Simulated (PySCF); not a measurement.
## Run report: Os, atomic calculation

Os, configuration 1s2 2s2 2p6 3s2 3p6 3d10 4s2 4p6 4d10 4f14 5s2 5p6 5d6 6s1 6p1, multiplicity 7. Computed at this level: unrestricted BP86, def2-QZVPPD with ECP60, scalar-relativistic core potential (PySCF).

### Input file
```python
from pyscf import gto, scf, dft, mp, cc
import basis_set_exchange as bse
txt = bse.get_basis("def2-QZVPPD", elements=["Os"], fmt="nwchem", header=False)
cut = txt.index("\nECP")
mol = gto.M(atom="Os 0 0 0", charge=0, spin=6, symmetry="D2h",
            basis=gto.basis.parse(txt[:cut]),
            ecp={"Os": gto.basis.parse_ecp(txt[cut:])})
mf = dft.UKS(mol, xc="B88,P86")
mf.irrep_nelec = {'Ag': (4, 1), 'B1g': (1, 1), 'B2g': (1, 0), 'B3g': (1, 0), 'B1u': (2, 1), 'B2u': (1, 1), 'B3u': (1, 1)}
mf.kernel()
```

The script is an equivalent of what the driver set up; the driver started from orbitals of its own, so the log can be shorter than this script's would be, and it computed the properties (radii, ⟨L²⟩, response) afterwards. It held the occupations shell by shell, which the script's counts by irreducible representation don't always enforce.

The run was one of a batch that the task file lists, launched with:
```bash
OMP_NUM_THREADS=1 python <driver script> TASK.json OUT
```

### Log (extracts)
```
damping factor = 0
level_shift factor = 0
DIIS = <class 'pyscf.scf.diis.CDIIS'>
diis_start_cycle = 1
diis_space = 10
diis_damp = 0
SCF conv_tol = 1e-09
SCF conv_tol_grad = None
number electrons alpha = 11  beta = 5
XC functionals = B88,P86
    A. D. Becke.,  Phys. Rev. A 38, 3098 (1988)
    J. P. Perdew.,  Phys. Rev. B 33, 8822 (1986)
cycle= 1 E= -90.5608933318138  delta_E= -0.00972  |g|= 0.0227  |ddm|= 0.348
cycle= 2 E= -90.5609480609072  delta_E= -5.47e-05  |g|= 0.0198  |ddm|= 0.0564
cycle= 3 E= -90.561116974259  delta_E= -0.000169  |g|= 0.00296  |ddm|= 0.0246
cycle= 4 E= -90.56111999962  delta_E= -3.03e-06  |g|= 0.00018  |ddm|= 0.0031
cycle= 5 E= -90.5611200210283  delta_E= -2.14e-08  |g|= 3.74e-05  |ddm|= 0.000526
cycle= 6 E= -90.5611200219425  delta_E= -9.14e-10  |g|= 2.34e-06  |ddm|= 8.33e-05
converged SCF energy = -90.5611200219425  <S^2> = 12.001026  2S+1 = 7.0002932
```

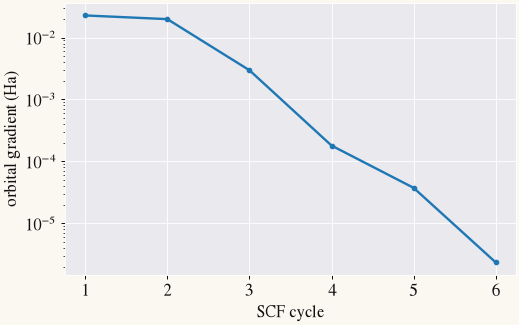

Fig. 1: Convergence: orbital gradient against the SCF cycle. The residual falls at every step. It goes from 0.023 to 2.3×10⁻⁶ in 6 steps.

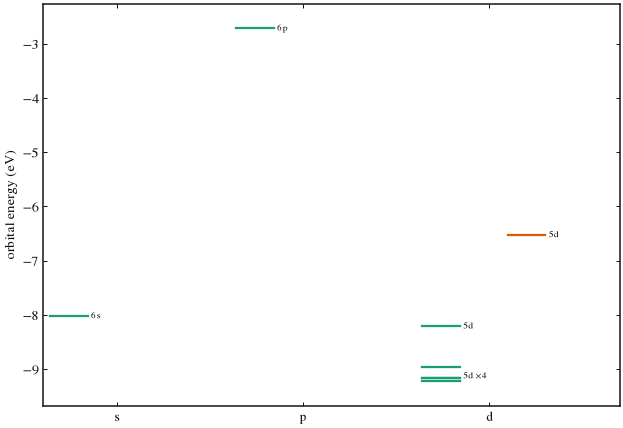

Fig. 2: Orbital energies of the mean field, from the top down to −9.23 eV, by angular momentum, α spin at the left of each column and β at the right; ×n counts the orbitals under one label. Empty levels that the record names by l alone aren't drawn. The highest filled orbital is 6p α at −2.72 eV, the lowest empty one d β at −5.97 eV.

### Results in brief

- outcome: converged
- total energy (valence electrons, under a core potential): −90.561120 hartree
- ⟨S²⟩: 12.001
- ⟨L²⟩: 8.01
- SCF iterations: 6
- hardware: 1 CPU thread, shared host
- CPU time: 1.2 s (integrals apart)

### Notes

This is not the ground configuration of the species. ⟨L²⟩ departs from that of the intended term, so the determinant mixes terms.
